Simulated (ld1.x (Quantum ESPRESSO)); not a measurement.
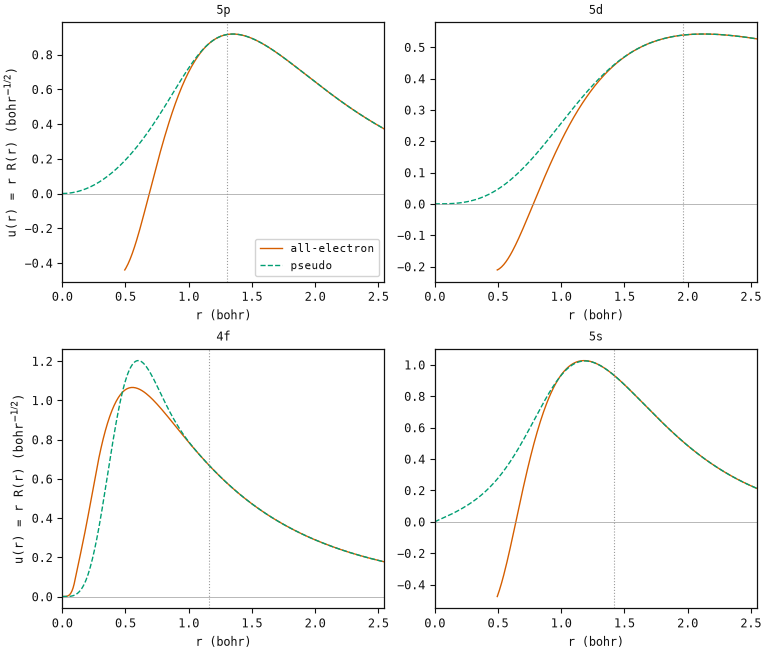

Fig. 1: Pseudo-waves (dashed) against the all-electron radial functions (solid). Dotted lines mark the matching radii. The innermost oscillations of some all-electron curves aren't drawn. Pseudo-waves: 5p has no node; 5d has no node; 4f has no node; 5s has no node.

Pseudopotential generation: Tb (part 1 of 2)

System: terbium (Tb, Z = 65), core [Kr] 4d10, reference valence 4f9 5s2 5p6 5d0 6s2 6p0, valence charge 19.
Method: TM potential, PW91, scalar-relativistic, made with ld1.x (Quantum ESPRESSO) 7.5.

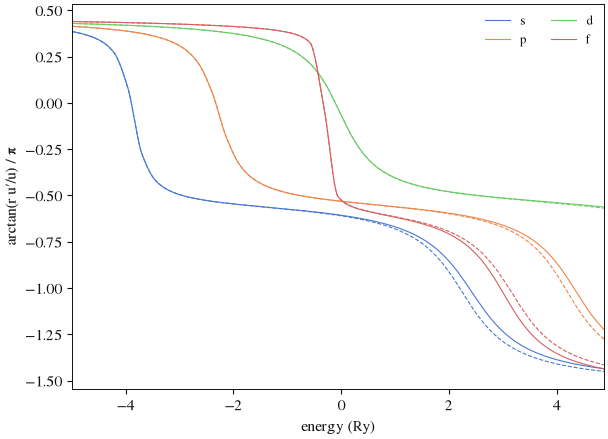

Fig. 2: Unwrapped phase arctan(r u′/u) in units of π against energy, all-electron (solid) and pseudo (dashed); the pseudo phase is matched to the all-electron one at the reference energy. Here u = r R(r).

- Ghost states: the plot shows none: the two phases stay within 0.26 rad of each other in all channels drawn. The separate test gives: no ghost state below the valence levels in the p, d, f, s channels.
- Range over which the phases agree within 0.05 rad: s: up to about 1.2 Ry; p: up to about 3.2 Ry; d: over the whole range drawn; f: up to about 2.1 Ry.

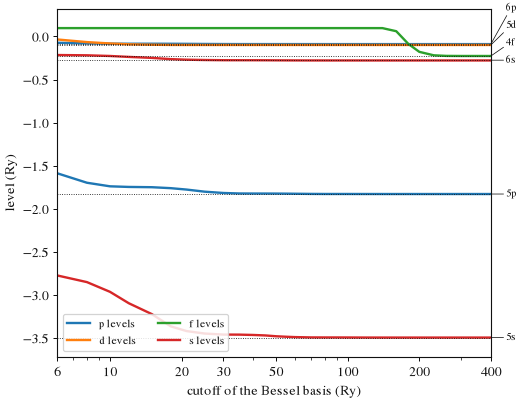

Fig. 3: The pseudo-atom Hamiltonian at the reference potential is diagonalised in spherical Bessel functions (20 bohr box) up to the cutoff. Curves: the lowest levels of each channel that holds a bound state. Dotted lines: the all-electron valence levels.

- Ghost states: no ghost state below the valence levels in the p, d, f, s channels. The curves of the valence states settle on the dotted lines.
- All-electron valence levels: 5p: -1.83 Ry; 6p: -0.09 Ry; 5d: -0.10 Ry; 4f: -0.23 Ry; 5s: -3.5 Ry; 6s: -0.28 Ry.

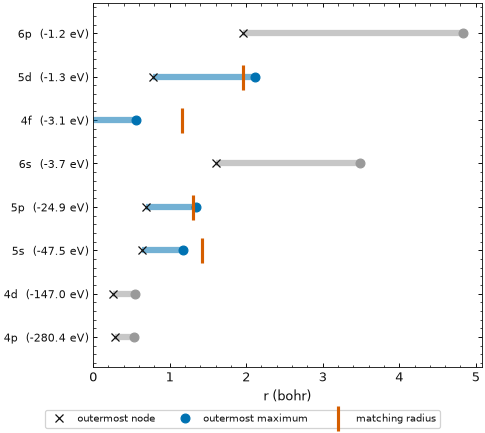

Fig. 4: Outer shells of the all-electron reference atom: each bar runs from the outermost node (or the nucleus) to the outermost maximum of u(r); the tick is the radius chosen for the pseudo-wave. Shells without a tick have no pseudo-wave of their own. Levels, nodes and maxima are from ld1.x, scalar-relativistic.

- Radii against the shells: 5s: 1.42 bohr, outside the maximum; 5p: 1.30 bohr, between node and maximum; 4f: 1.16 bohr, outside the maximum; 5d: 1.96 bohr, between node and maximum.

These pictures come from the run below.

Input:
```
 &input
   title='Tb', zed=65., rel=1, dft='PW91', iswitch=3,
   config='[Xe] 4f9 5d0 6s2 6p0',
   nld=4, rlderiv=2.15, eminld=-5.0, emaxld=5.0, deld=0.02
 /
 &inputp
   pseudotype=2, tm=.true., lloc=0,
   nlcc=.false.,
   file_pseudopw='Tb.UPF', file_wfcaegen='ae.wfc', file_wfcncgen='nc.wfc', file_beta='beta', file_chi='chi'
 /
4
5P  2  1   6.00   0.00  1.30  1.30  0.0
5D  3  2   0.00   0.00  1.96  1.96  0.0
4F  4  3   9.00   0.00  1.16  1.16  0.0
5S  1  0   2.00   0.00  1.42  1.42  0.0
 &test
   configts(1)='4f9 5s2 5p6 5d0 6s2 6p0'
 /
```

Input of the test run:
```
 &input
   title='Tb', zed=65., rel=1, dft='PW91', iswitch=2,
   config='[Xe] 4f9 5d0 6s2 6p0'
 /
 &test
   file_pseudo='Tb.UPF', nconf=8,
   configts(1)='4f9 5s2 5p6 5d0 6s2 6p0',
   configts(2)='4f9 5s2 5p6 5d0 6s1 6p0',
   configts(3)='4f9 5s2 5p6 5d0 6s0 6p0',
   configts(4)='4f8 5s2 5p6 5d0 6s0 6p0',
   configts(5)='4f8 5s2 5p6 5d1 6s2 6p0',
   configts(6)='4f8 5s2 5p6 5d0 6s2 6p0',
   configts(7)='4f9 5s2 5p6 5d0 6s1.5 6p0',
   configts(8)='4f9 5s2 5p6 5d0 6s1 6p1'
 /
```

Launched with:
```bash
ld1.x < Tb.in > Tb.out
```

Output:
```
     Program LD1 v.7.5
     --------------------------- All-electron run ----------------------------

     Tb
     scalar relativistic calculation

     atomic number is 65.00
     dft =PW91   lsd =0 sic =0 latt =0  beta=0.20 tr2=1.0E-14
     Exchange-correlation= PW91
                           (   1   4   2   2   0   0   0)
     mesh =1263 r(mesh) =  99.54529 a.u. xmin = -7.00 dx = 0.01250
     1 Ry =  13.60569312 eV, c = 137.03599908

     n l     nl                  e(Ry)          e(Ha)          e(eV)
     1 0     1S 1( 2.00)     -3812.1685     -1906.0842    -51867.1944
     2 0     2S 1( 2.00)      -631.9388      -315.9694     -8597.9653
     2 1     2P 1( 6.00)      -561.5234      -280.7617     -7639.9157
     3 0     3S 1( 2.00)      -140.1569       -70.0785     -1906.9321
     3 1     3P 1( 6.00)      -118.4452       -59.2226     -1611.5289
     4 0     4S 1( 2.00)       -27.7550       -13.8775      -377.6261
     4 1     4P 1( 6.00)       -20.6078       -10.3039      -280.3829
     3 2     3D 1(10.00)       -90.1623       -45.0811     -1226.7205
     5 0     5S 1( 2.00)        -3.4940        -1.7470       -47.5386
     5 1     5P 1( 6.00)        -1.8283        -0.9141       -24.8753
     4 2     4D 1(10.00)       -10.8012        -5.4006      -146.9582
     4 3     4F 1( 9.00)        -0.2269        -0.1134        -3.0868
     5 2     5D 1( 0.00)        -0.0988        -0.0494        -1.3437
     6 0     6S 1( 2.00)        -0.2750        -0.1375        -3.7416
     6 1     6P 1( 0.00)        -0.0885        -0.0442        -1.2038

     final scf error:  7.0E-15 reached in  32 iterations

     Etot =  -23420.570560 Ry,  -11710.285280 Ha, -318653.095809 eV

     Ekin =   25209.674903 Ry,   12604.837451 Ha,  342995.100459 eV
     Encl =  -57236.130308 Ry,  -28618.065154 Ha, -778737.224521 eV
     Eh   =    9120.329307 Ry,    4560.164653 Ha,  124088.401726 eV
     Exc  =    -514.444462 Ry,    -257.222231 Ha,   -6999.373472 eV

     normalization and overlap integrals

     s(1S/1S) =  1.000000  <r> =   0.0215  <r2> =    0.0006  r(max) =   0.0136
     s(2S/2S) =  1.000000  <r> =   0.0915  <r2> =    0.0099  r(max) =   0.0772
     s(2P/2P) =  1.000000  <r> =   0.0809  <r2> =    0.0080  r(max) =   0.0632
     s(3S/3S) =  1.000000  <r> =   0.2394  <r2> =    0.0655  r(max) =   0.2205
     s(3P/3P) =  1.000000  <r> =   0.2381  <r2> =    0.0657  r(max) =   0.2150
     s(4S/4S) =  1.000000  <r> =   0.5414  <r2> =    0.3309  r(max) =   0.5031
     s(4P/4P) =  1.000000  <r> =   0.5736  <r2> =    0.3743  r(max) =   0.5289
     s(3D/3D) =  1.000000  <r> =   0.2165  <r2> =    0.0551  r(max) =   0.1761
     s(5S/5S) =  1.000000  <r> =   1.3264  <r2> =    1.9823  r(max) =   1.1772
     s(5P/5P) =  1.000000  <r> =   1.5734  <r2> =    2.8238  r(max) =   1.3507
     s(4D/4D) =  1.000000  <r> =   0.6237  <r2> =    0.4517  r(max) =   0.5491
     s(4F/4F) =  1.000000  <r> =   0.9098  <r2> =    1.1639  r(max) =   0.5561
     s(5D/5D) =  1.000000  <r> =   3.4570  <r2> =   15.4378  r(max) =   2.1183
     s(6S/6S) =  1.000000  <r> =   4.1548  <r2> =   19.6988  r(max) =   3.4925
     s(6P/6P) =  1.000000  <r> =   6.0144  <r2> =   41.7472  r(max) =   4.8337

     ------------------------ End of All-electron run ------------------------

     --------------------- Generating NC pseudopotential ---------------------

      Generating local pot.: lloc=0, matching radius rcloc =   1.4200

      Wfc   5P  rcut= 1.285  Using Troullier-Martins method

      Wfc   5D  rcut= 1.965  Using Troullier-Martins method

      Wfc   4F  rcut= 1.163  Using Troullier-Martins method

     ------------------- End of pseudopotential generation -------------------

     --------------------------- All-electron run ----------------------------

     Tb
     scalar relativistic calculation

     atomic number is 65.00
     dft =PW91   lsd =0 sic =0 latt =0  beta=0.20 tr2=1.0E-14
     Exchange-correlation= PW91
                           (   1   4   2   2   0   0   0)
     mesh =1263 r(mesh) =  99.54529 a.u. xmin = -7.00 dx = 0.01250
     1 Ry =  13.60569312 eV, c = 137.03599908

     n l     nl                  e(Ry)          e(Ha)          e(eV)
     1 0     1S 1( 2.00)     -3812.1685     -1906.0842    -51867.1944
     2 0     2S 1( 2.00)      -631.9388      -315.9694     -8597.9653
     2 1     2P 1( 6.00)      -561.5234      -280.7617     -7639.9157
     3 0     3S 1( 2.00)      -140.1569       -70.0785     -1906.9321
     3 1     3P 1( 6.00)      -118.4452       -59.2226     -1611.5289
     4 0     4S 1( 2.00)       -27.7550       -13.8775      -377.6261
     4 1     4P 1( 6.00)       -20.6078       -10.3039      -280.3829
     3 2     3D 1(10.00)       -90.1623       -45.0811     -1226.7205
     5 0     5S 1( 2.00)        -3.4940        -1.7470       -47.5386
     5 1     5P 1( 6.00)        -1.8283        -0.9141       -24.8753
     4 2     4D 1(10.00)       -10.8012        -5.4006      -146.9582
     4 3     4F 1( 9.00)        -0.2269        -0.1134        -3.0868
     5 2     5D 1( 0.00)        -0.0988        -0.0494        -1.3437
     6 0     6S 1( 2.00)        -0.2750        -0.1375        -3.7416
     6 1     6P 1( 0.00)        -0.0885        -0.0442        -1.2038

     final scf error:  7.0E-15 reached in  32 iterations

     Etot =  -23420.570560 Ry,  -11710.285280 Ha, -318653.095809 eV

     Ekin =   25209.674903 Ry,   12604.837451 Ha,  342995.100459 eV
     Encl =  -57236.130308 Ry,  -28618.065154 Ha, -778737.224521 eV
     Eh   =    9120.329307 Ry,    4560.164653 Ha,  124088.401726 eV
     Exc  =    -514.444462 Ry,    -257.222231 Ha,   -6999.373472 eV

     normalization and overlap integrals

     s(1S/1S) =  1.000000  <r> =   0.0215  <r2> =    0.0006  r(max) =   0.0136
     s(2S/2S) =  1.000000  <r> =   0.0915  <r2> =    0.0099  r(max) =   0.0772
     s(2P/2P) =  1.000000  <r> =   0.0809  <r2> =    0.0080  r(max) =   0.0632
     s(3S/3S) =  1.000000  <r> =   0.2394  <r2> =    0.0655  r(max) =   0.2205
     s(3P/3P) =  1.000000  <r> =   0.2381  <r2> =    0.0657  r(max) =   0.2150
     s(4S/4S) =  1.000000  <r> =   0.5414  <r2> =    0.3309  r(max) =   0.5031
     s(4P/4P) =  1.000000  <r> =   0.5736  <r2> =    0.3743  r(max) =   0.5289
     s(3D/3D) =  1.000000  <r> =   0.2165  <r2> =    0.0551  r(max) =   0.1761
     s(5S/5S) =  1.000000  <r> =   1.3264  <r2> =    1.9823  r(max) =   1.1772
     s(5P/5P) =  1.000000  <r> =   1.5734  <r2> =    2.8238  r(max) =   1.3507
     s(4D/4D) =  1.000000  <r> =   0.6237  <r2> =    0.4517  r(max) =   0.5491
     s(4F/4F) =  1.000000  <r> =   0.9098  <r2> =    1.1639  r(max) =   0.5561
     s(5D/5D) =  1.000000  <r> =   3.4570  <r2> =   15.4378  r(max) =   2.1183
     s(6S/6S) =  1.000000  <r> =   4.1548  <r2> =   19.6988  r(max) =   3.4925
     s(6P/6P) =  1.000000  <r> =   6.0144  <r2> =   41.7472  r(max) =   4.8337

     ------------------------ End of All-electron run ------------------------

     Computing logarithmic derivative in   2.15843

       Warning: n=3, l=1 expected 1 nodes, found 0
       Setting wfc to zero for this iteration
       (This warning will only be printed once per wavefunction)

     Computing logarithmic derivative in   2.15843
     Computing the partial wave expansion
       no projector for channel:   0
     R is outside the sphere for l=    1 j= 0.00
     R is outside the sphere for l=    2 j= 0.00
     R is outside the sphere for l=    3 j= 0.00

     ---------------------- Testing the pseudopotential ----------------------

     Tb
     scalar relativistic calculation

     atomic number is 65.00   valence charge is 19.00
     dft =PW91   lsd =0 sic =0 latt =0  beta=0.20 tr2=1.0E-14
     mesh =1263 r(mesh) =  99.54529 xmin = -7.00 dx = 0.01250

     n l     nl             e AE (Ry)        e PS (Ry)    De AE-PS (Ry)
     4 3     4F   1( 9.00)       -0.22688       -0.22685       -0.00002
     1 0     5S   1( 2.00)       -3.49402       -3.49406        0.00003
     2 1     5P   1( 6.00)       -1.82830       -1.82830        0.00001
     3 2     5D   1( 0.00)       -0.09876       -0.09875       -0.00000
     2 0     6S   1( 2.00)       -0.27501       -0.27834        0.00333
     3 1     6P   1( 0.00)       -0.08848       -0.08848        0.00000

     eps = 7.5E-15  iter = 87

     Etot =  -23420.570560 Ry,  -11710.285280 Ha, -318653.095809 eV
     Etotps =  -251.856570 Ry,    -125.928285 Ha,   -3426.683204 eV

     Ekin =     295.562708 Ry,     147.781354 Ha,    4021.335498 eV
     Encl =    -494.489894 Ry,    -247.244947 Ha,   -6727.877744 eV
     Ehrt =     239.256440 Ry,     119.628220 Ha,    3255.249699 eV
     Ecxc =     -26.447201 Ry,     -13.223601 Ha,    -359.832506 eV
     Epseu=    -265.738623 Ry,    -132.869311 Ha,   -3615.558150 eV

     ---------------------- End of pseudopotential test ----------------------
```

Output of the test run (extracts):
```
     ---------------------- Testing the pseudopotential ----------------------

     Tb
     scalar relativistic calculation

     atomic number is 65.00   valence charge is 19.00
     dft =PW91   lsd =0 sic =0 latt =0  beta=0.20 tr2=1.0E-14
     mesh =1263 r(mesh) =  99.54529 xmin = -7.00 dx = 0.01250

     n l     nl             e AE (Ry)        e PS (Ry)    De AE-PS (Ry)
     4 3     4F   1( 9.00)       -0.22688       -0.22685       -0.00002
     1 0     5S   1( 2.00)       -3.49402       -3.49406        0.00003
     2 1     5P   1( 6.00)       -1.82830       -1.82830        0.00001
     3 2     5D   1( 0.00)       -0.09876       -0.09875       -0.00000
     2 0     6S   1( 2.00)       -0.27501       -0.27834        0.00333
     3 1     6P   1( 0.00)       -0.08848       -0.08848        0.00000

     eps = 5.3E-11  iter =201

     Etot =  -23420.570560 Ry,  -11710.285280 Ha, -318653.095808 eV
     Etotps =  -251.856571 Ry,    -125.928285 Ha,   -3426.683211 eV

     Ekin =     295.562708 Ry,     147.781354 Ha,    4021.335501 eV
     Encl =    -494.489894 Ry,    -247.244947 Ha,   -6727.877748 eV
     Ehrt =     239.256440 Ry,     119.628220 Ha,    3255.249704 eV
     Ecxc =     -26.447201 Ry,     -13.223601 Ha,    -359.832507 eV
     Epseu=    -265.738623 Ry,    -132.869312 Ha,   -3615.558161 eV

     ---------------------- End of pseudopotential test ----------------------

     ---------------------- Testing the pseudopotential ----------------------

     Tb
     scalar relativistic calculation

     atomic number is 65.00   valence charge is 19.00
     dft =PW91   lsd =0 sic =0 latt =0  beta=0.20 tr2=1.0E-14
     mesh =1263 r(mesh) =  99.54529 xmin = -7.00 dx = 0.01250

     n l     nl             e AE (Ry)        e PS (Ry)    De AE-PS (Ry)
     4 3     4F   1( 9.00)       -0.69470       -0.69748        0.00277
     1 0     5S   1( 2.00)       -3.96683       -3.96993        0.00310
     2 1     5P   1( 6.00)       -2.29991       -2.30296        0.00305
     3 2     5D   1( 0.00)       -0.51465       -0.51675        0.00209
     2 0     6S   1( 1.00)       -0.64385       -0.64984        0.00599  !
     3 1     6P   1( 0.00)       -0.39837       -0.11951       -0.27886  !

     eps = 7.3E-10  iter =201

     Etot =  -23420.114972 Ry,  -11710.057486 Ha, -318646.897213 eV
     Etotps =  -251.396201 Ry,    -125.698101 Ha,   -3420.419566 eV
     dEtot_ae =       0.455588 Ry
     dEtot_ps =       0.460369 Ry,   Delta E=      -0.004781 Ry

     Ekin =     295.993085 Ry,     147.996543 Ha,    4027.191086 eV
     Encl =    -485.405159 Ry,    -242.702580 Ha,   -6604.273640 eV
     Ehrt =     230.576258 Ry,     115.288129 Ha,    3137.149807 eV
     Ecxc =     -26.161452 Ry,     -13.080726 Ha,    -355.944685 eV
     Epseu=    -266.398933 Ry,    -133.199467 Ha,   -3624.542134 eV

     ---------------------- End of pseudopotential test ----------------------

     ---------------------- Testing the pseudopotential ----------------------

     Tb
     scalar relativistic calculation

     atomic number is 65.00   valence charge is 19.00
     dft =PW91   lsd =0 sic =0 latt =0  beta=0.20 tr2=1.0E-14
     mesh =1263 r(mesh) =  99.54529 xmin = -7.00 dx = 0.01250

     n l     nl             e AE (Ry)        e PS (Ry)    De AE-PS (Ry)
     4 3     4F   1( 9.00)       -1.24346       -1.25052        0.00706  !
     1 0     5S   1( 2.00)       -4.52109       -4.52832        0.00724  !
     2 1     5P   1( 6.00)       -2.84946       -2.85649        0.00703  !
     3 2     5D   1( 0.00)       -1.00722       -1.01239        0.00517  !
     2 0     6S   1( 0.00)       -1.06928       -1.07907        0.00979  !
     3 1     6P   1( 0.00)       -0.75351       -0.75756        0.00405

     eps = 1.4E-11  iter =201

     Etot =  -23419.265248 Ry,  -11709.632624 Ha, -318635.336125 eV
     Etotps =  -250.538329 Ry,    -125.269165 Ha,   -3408.747623 eV
     dEtot_ae =       1.305313 Ry
     dEtot_ps =       1.318241 Ry,   Delta E=      -0.012929 Ry

     Ekin =     296.534630 Ry,     148.267315 Ha,    4034.559181 eV
     Encl =    -474.698587 Ry,    -237.349294 Ha,   -6458.603301 eV
     Ehrt =     220.869243 Ry,     110.434622 Ha,    3005.079145 eV
     Ecxc =     -25.859344 Ry,     -12.929672 Ha,    -351.834302 eV
     Epseu=    -267.384272 Ry,    -133.692136 Ha,   -3637.948346 eV

     ---------------------- End of pseudopotential test ----------------------

     ---------------------- Testing the pseudopotential ----------------------

     Tb
     scalar relativistic calculation

     atomic number is 65.00   valence charge is 19.00
     dft =PW91   lsd =0 sic =0 latt =0  beta=0.20 tr2=1.0E-14
     mesh =1263 r(mesh) =  99.54529 xmin = -7.00 dx = 0.01250

     n l     nl             e AE (Ry)        e PS (Ry)    De AE-PS (Ry)
     4 3     4F   1( 8.00)       -2.52255       -2.55195        0.02940  !
     1 0     5S   1( 2.00)       -5.62849       -5.63625        0.00776  !
     2 1     5P   1( 6.00)       -3.88235       -3.88625        0.00390
     3 2     5D   1( 0.00)       -1.82931       -1.83016        0.00085
     2 0     6S   1( 0.00)       -1.69302       -1.71063        0.01762  !
     3 1     6P   1( 0.00)       -1.28437       -1.29086        0.00649  !

     eps = 8.3E-12  iter =201

     Etot =  -23417.398528 Ry,  -11708.699264 Ha, -318609.938109 eV
     Etotps =  -248.657142 Ry,    -124.328571 Ha,   -3383.152773 eV
     dEtot_ae =       3.172032 Ry
     dEtot_ps =       3.199428 Ry,   Delta E=      -0.027396 Ry

     Ekin =     281.614925 Ry,     140.807462 Ha,    3831.566245 eV
     Encl =    -453.211671 Ry,    -226.605836 Ha,   -6166.258921 eV
     Ehrt =     201.021298 Ry,     100.510649 Ha,    2735.034086 eV
     Ecxc =     -24.508955 Ry,     -12.254478 Ha,    -333.461323 eV
     Epseu=    -253.572738 Ry,    -126.786369 Ha,   -3450.032860 eV

     ---------------------- End of pseudopotential test ----------------------
```

(Continued in part 2.) Outcome of the run: generated; ld1.x warns of wrong node counts.

Cost: the calculation behind this took 4.7 s of wall time on one thread (processor not recorded).
